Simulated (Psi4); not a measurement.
**Run report: GeNH3, single-point calculation (part 1 of 2)**

System: GeNH3, SMILES [NH2][GeH].
Method: MP2/CBS, UHF (Psi4 1.11).

The geometry comes from this level: PBE0-D4/def2-TZVP.

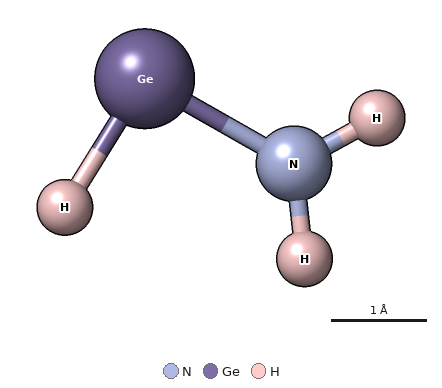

*The structure as given in the input (ball-and-stick view, seen on its broad side). Sticks mark near contacts.*

Bond lengths as drawn: Ge–H 1.60 Å, Ge–N 1.82 Å and H–N 1.01 Å.

**Input (geh3n.dat)**
```
memory 1600 mb

molecule mol {
  0 1
  N     -0.15892597    -1.13799307     0.18405932
  Ge     1.86856119     1.61269227     0.49095085
  H      0.34128454    -2.83836864     0.87928957
  H     -1.86138023    -1.17181917    -0.66612846
  H     -0.09505322     3.39621579    -0.96621697
  units au
}

set globals {
  reference uhf
  scf_type df
  freeze_core true
}

result, w = energy('mp2/cc-pv[tq]z', return_wfn=True)
```

Run on 1 thread of Intel Xeon @ 2.50GHz (Skylake/Cascade Lake), 64 GiB of memory available, shared host.

Launch command:
```bash
psi4 -n 1 geh3n.dat geh3n.out
```

**Log**
```
Psi4 1.11 release

  //>>>>>>>>>>>>>>>>>>>>>>>>>>>>>>>>>>>//
  //          CBS Computations         //
  //<<<<<<<<<<<<<<<<<<<<<<<<<<<<<<<<<<<//

    -----------------------------------------------------------------------
                               Psi4 1.11 release

    h
    h
    h

    -----------------------------------------------------------------------

    Memory:     1.5 GiB
    Threads:    1
                ecpint, einsums, f̶o̶r̶t̶e̶, gauxc, gcp, g̶d̶m̶a̶, geometric, g̶p̶u̶_̶d̶f̶c̶c̶,
                i̶n̶t̶e̶g̶r̶a̶t̶o̶r̶x̶x̶, i̶p̶i̶, libefp, m̶d̶i̶, m̶p̶2̶d̶, m̶r̶c̶c̶, ooo,
                o̶p̶e̶n̶f̶e̶r̶m̶i̶o̶n̶p̶s̶i̶4̶, pcmsolver, p̶s̶i̶4̶f̶o̶c̶k̶c̶i̶, p̶s̶i̶x̶a̶s̶,
                p̶y̶e̶i̶n̶s̶u̶m̶s̶, r̶e̶s̶p̶, s̶i̶m̶i̶n̶t̶, s̶n̶s̶m̶p̶2̶,
                v̶2̶r̶d̶m̶_̶c̶a̶s̶s̶c̶f̶

   => Loading Basis Set <=

    Name: CC-PVQZ
    Role: ORBITAL
    Keyword: BASIS

         ---------------------------------------------------------
                                   SCF
                              UHF Reference
                        1 Threads,   1525 MiB Core
         ---------------------------------------------------------

  ==> Geometry <==

    Molecular point group: c1
    Full point group: C1

    Geometry (in Bohr), charge = 0, multiplicity = 1:

       Center              X                  Y                   Z               Mass
    ------------   -----------------  -----------------  -----------------  -----------------
         N           -1.635301563922    -2.266750631731    -0.234973833466    14.003074004430
         GE           0.392185596078     0.483934708269     0.071917696534    73.921177761000
         H           -1.135091053922    -3.967126201731     0.460256416534     1.007825032230
         H           -3.337755823922    -2.300576731731    -1.085161613466     1.007825032230
         H           -1.571428813922     2.267458228269    -1.385250123466     1.007825032230

  Running in c1 symmetry.

  Rotational constants: A =      4.26296  B =      0.35445  C =      0.32724 [cm^-1]
  Rotational constants: A = 127800.40338  B =  10626.19837  C =   9810.48755 [MHz]
  Nuclear repulsion =   98.834761047303033

  Charge       = 0
  Multiplicity = 1
  Electrons    = 42
  Nalpha       = 21
  Nbeta        = 21

  ==> Algorithm <==

  SCF Algorithm Type is DF.
  DIIS enabled.
  MOM disabled.
  Fractional occupation disabled.
  Guess Type is SAD.
  Energy threshold   = 1.00e-08
  Density threshold  = 1.00e-08
  Integral threshold = 1.00e-12

  ==> Primary Basis <==

  Basis Set: CC-PVQZ
    Blend: CC-PVQZ
    Number of shells: 65
    Number of basis functions: 213
    Number of Cartesian functions: 259
    Spherical Harmonics?: true
    Max angular momentum: 4

   => Loading Basis Set <=

    Name: (CC-PVQZ AUX)
    Role: JKFIT
    Keyword: DF_BASIS_SCF

  ==> Integral Setup <==

  DFHelper Memory: AOs need 0.173 GiB; user supplied 1.118 GiB.
  SCF_SUBTYPE=INCORE selected. In-core MEM_DF algorithm will be used.
  Using in-core AOs.

  ==> MemDFJK: Density-Fitted J/K Matrices <==

    J tasked:                   Yes
    K tasked:                   Yes
    wK tasked:                   No
    Memory [MiB]:              1144
    Algorithm:                 Core
    Schwarz Cutoff:           1E-12
    Mask sparsity (%):       0.8684
    Fitting Condition:        1E-10

   => Auxiliary Basis Set <=

  Basis Set: (CC-PVQZ AUX)
    Blend: CC-PVQZ-JKFIT
    Number of shells: 119
    Number of basis functions: 477
    Number of Cartesian functions: 630
    Spherical Harmonics?: true
    Max angular momentum: 5

  Minimum eigenvalue in the overlap matrix is 1.2769714977E-04.
  Reciprocal condition number of the overlap matrix is 1.7374470782E-05.
    Using symmetric orthogonalization.

  ==> Pre-Iterations <==

  SCF Guess: Superposition of Atomic Densities via on-the-fly atomic UHF (no occupation information).

   -------------------------
    Irrep   Nso     Nmo
   -------------------------
     A        213     213
   -------------------------
    Total     213     213
   -------------------------

  ==> Iterations <==

                           Total Energy        Delta E     RMS |[F,P]|

   @DF-UHF iter SAD: -2127.05765529276414   -2.12706e+03   0.00000e+00
   @DF-UHF iter   1: -2130.48864085171772   -3.43099e+00   1.07626e-02 DIIS/ADIIS
   @DF-UHF iter   2: -2131.10077372161368   -6.12133e-01   8.70766e-03 DIIS/ADIIS
   @DF-UHF iter   3: -2131.62003523814474   -5.19262e-01   3.70491e-04 DIIS/ADIIS
   @DF-UHF iter   4: -2131.62312761715111   -3.09238e-03   1.01096e-04 DIIS/ADIIS
   @DF-UHF iter   5: -2131.62343506054958   -3.07443e-04   3.45842e-05 DIIS
   @DF-UHF iter   6: -2131.62348761593694   -5.25554e-05   1.46964e-05 DIIS
   @DF-UHF iter   7: -2131.62349843812763   -1.08222e-05   4.34920e-06 DIIS
   @DF-UHF iter   8: -2131.62350051045996   -2.07233e-06   1.41933e-06 DIIS
   @DF-UHF iter   9: -2131.62350070464936   -1.94189e-07   3.11771e-07 DIIS
   @DF-UHF iter  10: -2131.62350071297169   -8.32233e-09   4.83675e-08 DIIS
   @DF-UHF iter  11: -2131.62350071313267   -1.60981e-10   1.09001e-08 DIIS
   @DF-UHF iter  12: -2131.62350071313449   -1.81899e-12   1.90535e-09 DIIS
  Energy and wave function converged.

  ==> Post-Iterations <==

   @Spin Contamination Metric:   1.989519660E-13
   @S^2 Expected:                0.000000000E+00
   @S^2 Observed:                1.989519660E-13
   @S   Expected:                0.000000000E+00
   @S   Observed:                0.000000000E+00

    Orbital Energies [Eh]
    ---------------------

    Alpha Occupied:

       1A   -405.220412     2A    -52.126396     3A    -46.214145
       4A    -46.212461     5A    -46.211766     6A    -15.550159
       7A     -7.170469     8A     -5.147449     9A     -5.142208
      10A     -5.139043    11A     -1.624024    12A     -1.621183
      13A     -1.616963    14A     -1.615893    15A     -1.609797
      16A     -1.127590    17A     -0.682739    18A     -0.661027
      19A     -0.484479    20A     -0.415460    21A     -0.330873

    Alpha Virtual:

      22A      0.041733    23A      0.094145    24A      0.139744
      25A      0.150946    26A      0.169453    27A      0.201681
      28A      0.208540    29A      0.225874    30A      0.264001
      31A      0.290938    32A      0.307328    33A      0.338040
      34A      0.350246    35A      0.415037    36A      0.450661
      37A      0.494798    38A      0.541272    39A      0.548226
      40A      0.560297    41A      0.608359    42A      0.621747
      43A      0.650971    44A      0.707964    45A      0.743146
      46A      0.768248    47A      0.821790    48A      0.823304
      49A      0.843162    50A      0.859583    51A      0.885104
      52A      0.891645    53A      0.901640    54A      0.907829
      55A      0.911941    56A      0.960108    57A      0.992121
      58A      1.017170    59A      1.041971    60A      1.080389
      61A      1.091356    62A      1.105468    63A      1.172797
      64A      1.227784    65A      1.260492    66A      1.301068
      67A      1.305098    68A      1.395960    69A      1.400694
      70A      1.431347    71A      1.466031    72A      1.606474
      73A      1.753767    74A      1.844619    75A      2.014021
      76A      2.057955    77A      2.064106    78A      2.085245
      79A      2.098298    80A      2.167733    81A      2.184748
      82A      2.193916    83A      2.198457    84A      2.205823
      85A      2.232000    86A      2.265343    87A      2.291917
      88A      2.337777    89A      2.397512    90A      2.419367
      91A      2.438718    92A      2.446122    93A      2.462900
      94A      2.472441    95A      2.513327    96A      2.521293
      97A      2.530078    98A      2.558892    99A      2.599208
     100A      2.608616   101A      2.627704   102A      2.639863
     103A      2.663283   104A      2.676147   105A      2.729208
     106A      2.755849   107A      2.760999   108A      2.799503
     109A      2.876972   110A      2.885270   111A      2.935299
     112A      3.002878   113A      3.050728   114A      3.071528
     115A      3.090888   116A      3.107781   117A      3.183597
     118A      3.233508   119A      3.277477   120A      3.328420
     121A      3.335863   122A      3.394141   123A      3.476294
     124A      3.570828   125A      3.587870   126A      3.688508
     127A      3.778483   128A      3.893758   129A      3.967705
     130A      4.124360   131A      4.182355   132A      4.325057
     133A      4.357628   134A      4.361267   135A      4.503362
     136A      4.905205   137A      4.991760   138A      5.760131
     139A      6.119961   140A      6.120617   141A      6.123539
     142A      6.142481   143A      6.209611   144A      6.213178
     145A      6.227160   146A      6.315578   147A      6.389221
     148A      6.401879   149A      6.632686   150A      6.661423
     151A      6.717212   152A      6.832380   153A      6.893427
     154A      6.925365   155A      7.123456   156A      7.261356
     157A      7.327486   158A      7.399628   159A      7.522173
     160A      7.587128   161A      7.631024   162A      7.688096
     163A      7.688434   164A      7.847030   165A      7.906917
     166A      7.960530   167A      7.967170   168A      8.096431
     169A      8.159058   170A      8.168806   171A      8.184380
     172A      8.253043   173A      8.318373   174A      8.326906
     175A      8.342830   176A      8.369371   177A      8.378041
     178A      8.426080   179A      8.438397   180A      8.511545
     181A      8.533485   182A      8.574631   183A      8.661339
     184A      8.839424   185A      8.915061   186A      8.935523
     187A      8.945443   188A      8.949561   189A      9.018442
     190A      9.023721   191A      9.177972   192A      9.211214
     193A      9.375393   194A      9.522752   195A      9.550295
     196A      9.550939   197A      9.699192   198A      9.852793
     199A     10.028976   200A     10.105209   201A     10.112172
     202A     10.237996   203A     10.622254   204A     10.664204
     205A     11.920212   206A     12.015128   207A     12.186808
     208A     12.191518   209A     12.247032   210A     12.709324
     211A     13.838536   212A     14.768689   213A     34.079500

    Beta Occupied:

       1A   -405.220412     2A    -52.126396     3A    -46.214145
       4A    -46.212461     5A    -46.211766     6A    -15.550159
       7A     -7.170469     8A     -5.147449     9A     -5.142208
      10A     -5.139043    11A     -1.624024    12A     -1.621183
      13A     -1.616963    14A     -1.615893    15A     -1.609797
      16A     -1.127590    17A     -0.682739    18A     -0.661027
      19A     -0.484479    20A     -0.415460    21A     -0.330873

    Beta Virtual:

      22A      0.041733    23A      0.094145    24A      0.139744
      25A      0.150946    26A      0.169453    27A      0.201681
      28A      0.208540    29A      0.225874    30A      0.264001
      31A      0.290938    32A      0.307328    33A      0.338040
      34A      0.350246    35A      0.415037    36A      0.450661
      37A      0.494798    38A      0.541272    39A      0.548226
      40A      0.560297    41A      0.608359    42A      0.621747
      43A      0.650971    44A      0.707964    45A      0.743146
      46A      0.768248    47A      0.821790    48A      0.823304
      49A      0.843162    50A      0.859583    51A      0.885104
      52A      0.891645    53A      0.901640    54A      0.907829
      55A      0.911941    56A      0.960108    57A      0.992121
      58A      1.017170    59A      1.041971    60A      1.080389
      61A      1.091356    62A      1.105468    63A      1.172797
      64A      1.227784    65A      1.260492    66A      1.301068
      67A      1.305098    68A      1.395960    69A      1.400694
      70A      1.431347    71A      1.466031    72A      1.606474
      73A      1.753767    74A      1.844619    75A      2.014021
      76A      2.057955    77A      2.064106    78A      2.085245
      79A      2.098298    80A      2.167733    81A      2.184748
      82A      2.193916    83A      2.198457    84A      2.205823
      85A      2.232000    86A      2.265343    87A      2.291917
      88A      2.337777    89A      2.397512    90A      2.419367
      91A      2.438718    92A      2.446122    93A      2.462900
      94A      2.472441    95A      2.513327    96A      2.521293
      97A      2.530078    98A      2.558892    99A      2.599208
     100A      2.608616   101A      2.627704   102A      2.639863
     103A      2.663283   104A      2.676147   105A      2.729208
     106A      2.755849   107A      2.760999   108A      2.799503
     109A      2.876972   110A      2.885270   111A      2.935299
     112A      3.002878   113A      3.050728   114A      3.071528
     115A      3.090888   116A      3.107781   117A      3.183597
     118A      3.233508   119A      3.277477   120A      3.328420
     121A      3.335863   122A      3.394141   123A      3.476294
     124A      3.570828   125A      3.587870   126A      3.688508
     127A      3.778483   128A      3.893758   129A      3.967705
     130A      4.124360   131A      4.182355   132A      4.325057
     133A      4.357628   134A      4.361267   135A      4.503362
     136A      4.905205   137A      4.991760   138A      5.760131
     139A      6.119961   140A      6.120617   141A      6.123539
     142A      6.142481   143A      6.209611   144A      6.213178
     145A      6.227160   146A      6.315578   147A      6.389221
     148A      6.401879   149A      6.632686   150A      6.661423
     151A      6.717212   152A      6.832380   153A      6.893427
     154A      6.925365   155A      7.123456   156A      7.261356
     157A      7.327486   158A      7.399628   159A      7.522173
     160A      7.587128   161A      7.631024   162A      7.688096
     163A      7.688434   164A      7.847030   165A      7.906917
     166A      7.960530   167A      7.967170   168A      8.096431
     169A      8.159058   170A      8.168806   171A      8.184380
     172A      8.253043   173A      8.318373   174A      8.326906
     175A      8.342830   176A      8.369371   177A      8.378041
     178A      8.426080   179A      8.438397   180A      8.511545
     181A      8.533485   182A      8.574631   183A      8.661339
     184A      8.839424   185A      8.915061   186A      8.935523
     187A      8.945443   188A      8.949561   189A      9.018442
     190A      9.023721   191A      9.177972   192A      9.211214
     193A      9.375393   194A      9.522752   195A      9.550295
     196A      9.550939   197A      9.699192   198A      9.852793
     199A     10.028976   200A     10.105209   201A     10.112172
     202A     10.237996   203A     10.622254   204A     10.664204
     205A     11.920212   206A     12.015128   207A     12.186808
     208A     12.191518   209A     12.247032   210A     12.709324
     211A     13.838536   212A     14.768689   213A     34.079500

    Final Occupation by Irrep:
              A
    DOCC [    21 ]
    SOCC [     0 ]
    NA   [    21 ]
    NB   [    21 ]

  @DF-UHF Final Energy: -2131.62350071313449

   => Energetics <=

    Nuclear Repulsion Energy =             98.8347610473030329
    One-Electron Energy =               -3169.0674474337788524
    Two-Electron Energy =                 938.6091856733414716
    Total Energy =                      -2131.6235007131344901

  UHF NO Occupations:
  HONO-2 :   19  A 2.0000000
  HONO-1 :   20  A 2.0000000
  HONO-0 :   21  A 2.0000000
  LUNO+0 :   22  A 0.0000000
  LUNO+1 :   23  A 0.0000000
  LUNO+2 :   24  A 0.0000000
  LUNO+3 :   25  A 0.0000000

Computation Completed

Properties will be evaluated at   0.000000,   0.000000,   0.000000 [a0]

Properties computed using the SCF density matrix

 Multipole Moments:

 ------------------------------------------------------------------------------------
     Multipole            Electronic (a.u.)      Nuclear  (a.u.)        Total (a.u.)
 ------------------------------------------------------------------------------------

 L = 1.  Multiply by 2.5417464519 to convert [e a0] to [Debye]
 Dipole X            :          4.6400422           -4.9414476           -0.3014053
 Dipole Y            :          3.9570753           -4.3815885           -0.4245132
 Dipole Z            :          1.3122004           -1.3536059           -0.0414054
 Magnitude           :                                                    0.5222748

 ------------------------------------------------------------------------------------

	total time  =         10 seconds =       0.17 minutes

  //>>>>>>>>>>>>>>>>>>>>>>>>>>>>>>>>>>>//
  //               DFMP2               //
  //<<<<<<<<<<<<<<<<<<<<<<<<<<<<<<<<<<<//

   => Loading Basis Set <=

    Name: (CC-PVQZ AUX)
    Role: RIFIT
    Keyword: DF_BASIS_MP2
```

The Psi4 run behind this (5 atoms in its input) needed 23 s (wall time) on one thread of Intel Xeon Platinum 8259CL (Skylake/Cascade Lake). The machine was shared with other jobs, which can slow a run.
